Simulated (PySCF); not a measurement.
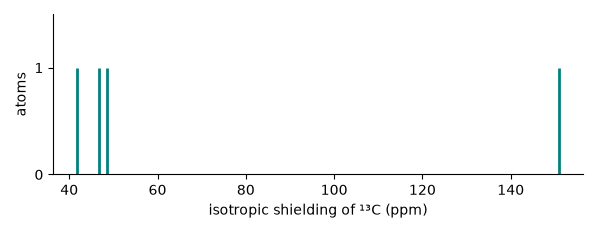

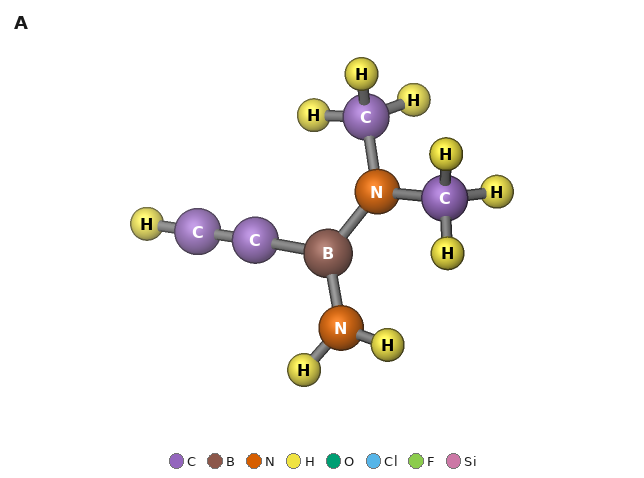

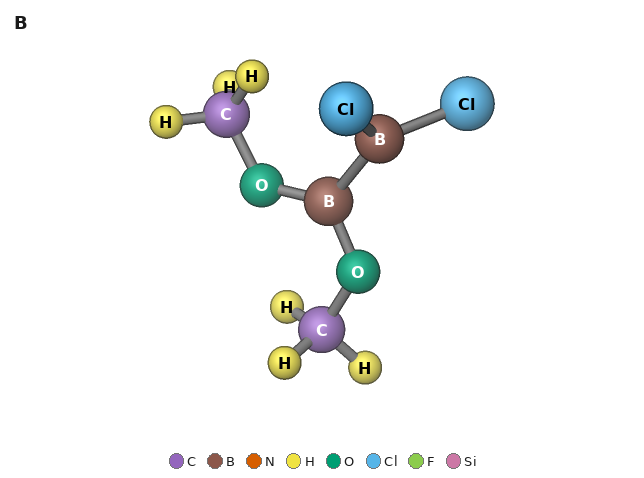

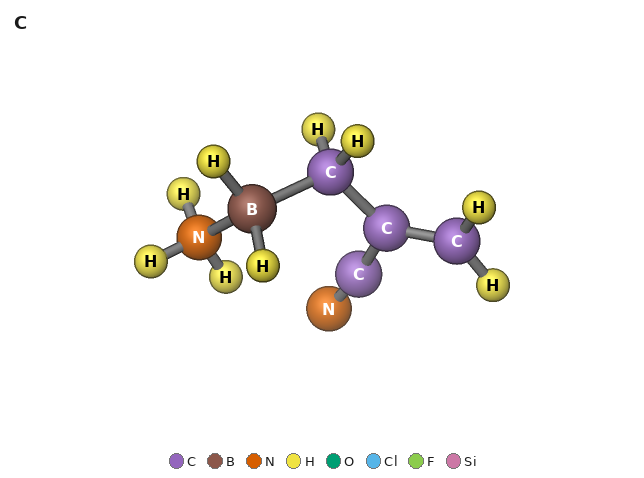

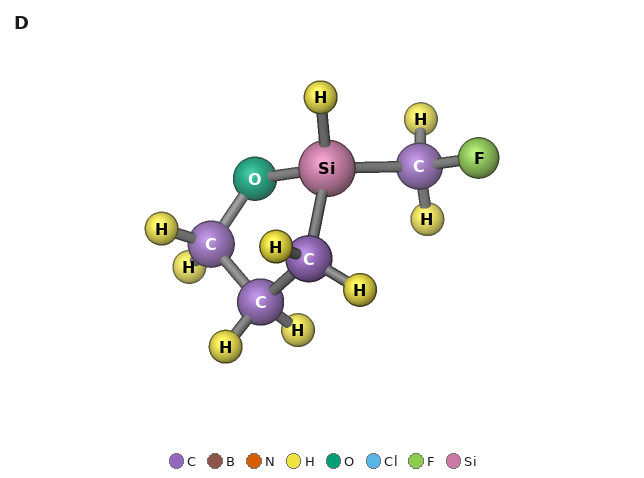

The sticks are computed shieldings of one of the molecules, for one fixed geometry (PBE0-D3(BJ)/def2-SVP) with near-equal lines merged to their mean. Low shielding means a high chemical shift. Method: GIAO CAM-B3LYP/pcSseg-1 NMR shielding, non-relativistic, gas phase (PySCF 2.14.0).

> Match the spectrum to a structure.

C, `C=C(C#N)C[BH2-][NH3+]`. Its 4 C atoms give lines at 41.8, 46.8, 48.6, 150.8 ppm.

Cost: 4 timed runs behind this (CAM-B3LYP/pcSseg-1 NMR shielding; inputs of 14 to 16 atoms) needed 14 to 40 s of wall time each, on one thread of various AMD EPYC and Intel Xeon processors. The hosts were shared, so the times are rough.
